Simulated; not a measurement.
## CH3AlCl: single-point calculation

The run: single-point calculation of CH3AlCl, multiplicity 2. Method and program: HF/def2-SVP, UHF.

The geometry was optimised with B3LYP/def2-SVP.

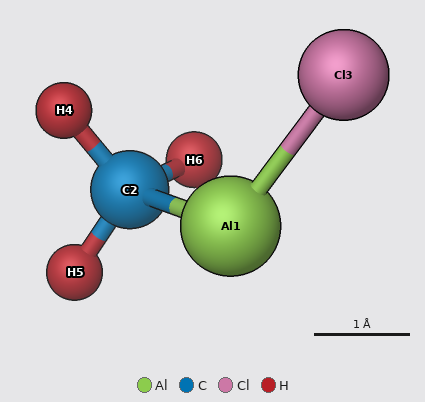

Fig. 1: The input geometry (ball-and-stick view, seen at a tilt; atoms are numbered from 1 in the order of the input). Sticks mark near contacts. Bond lengths as drawn: Al–C 1.98 Å, Al–Cl 2.14 Å and C–H 1.10 Å.

## Input file
```yaml
crystal:
  periodic: [false, false, false]
  atoms:
    - {symbol: Al, position_ang: [-0.261055, -0.450195, -0.335296]}
    - {symbol: C, position_ang: [0.755880, -0.930290, 1.294290]}
    - {symbol: Cl, position_ang: [-1.137597, -2.050387, -1.452501]}
    - {symbol: H, position_ang: [0.092288, -1.469504, 1.993125]}
    - {symbol: H, position_ang: [1.172352, -0.050299, 1.807864]}
    - {symbol: H, position_ang: [1.583733, -1.608325, 1.021518]}
basis:
  gaussian: {orbitals: def2-SVP}
magnetization: {spin_polarized: true, initial_magnetization: 1}
hamiltonian: {xc: hf}
```

Launch command:
```bash
dft run run.yaml --threads 1 --pin off --max-ram 3480MiB --events-out events.jsonl --progress --plain --runs-dir runs
```

## Log
```
Functional definition: HF
  name "HF"
  exchange = exact_x
  correlation = 0
621 factors; integrals over basis functions are off by at most 1.1e-3 eV
mean field evaluation 1: about -20156.8873 eV, gradient 1.7e1 eV
mean field evaluation 2: about -20156.8914 eV, gradient 1.7e1 eV
mean field evaluation 4: about -20158.9541 eV, gradient 1.9e0 eV
mean field evaluation 8: about -20159.0298 eV, gradient 5.5e-3 eV
mean field -20159.02982435 eV, -740.8306817638 hartree, gradient 1.3e-5 eV, S^2 0.755559; 0 other end points of the search recorded, 0 dependent functions left out
reference -20159.02982435 eV, -740.8306817638 hartree; 20, 19 occupied and 45, 46 virtual orbitals, 621 factors
Total energy: -20159.02982435 eV, -740.8306817638 hartree
```

## Key numbers

- outcome: converged
- total energy: −740.830682 hartree
- basis functions: 65
- ⟨S²⟩: 0.756
- SCF solution under orbital rotations: stable
- hardware: 1 thread of Arm Neoverse V2, 24 GiB of memory available, shared host
- wall time: 0.54 s
- peak memory: 0.11 GiB
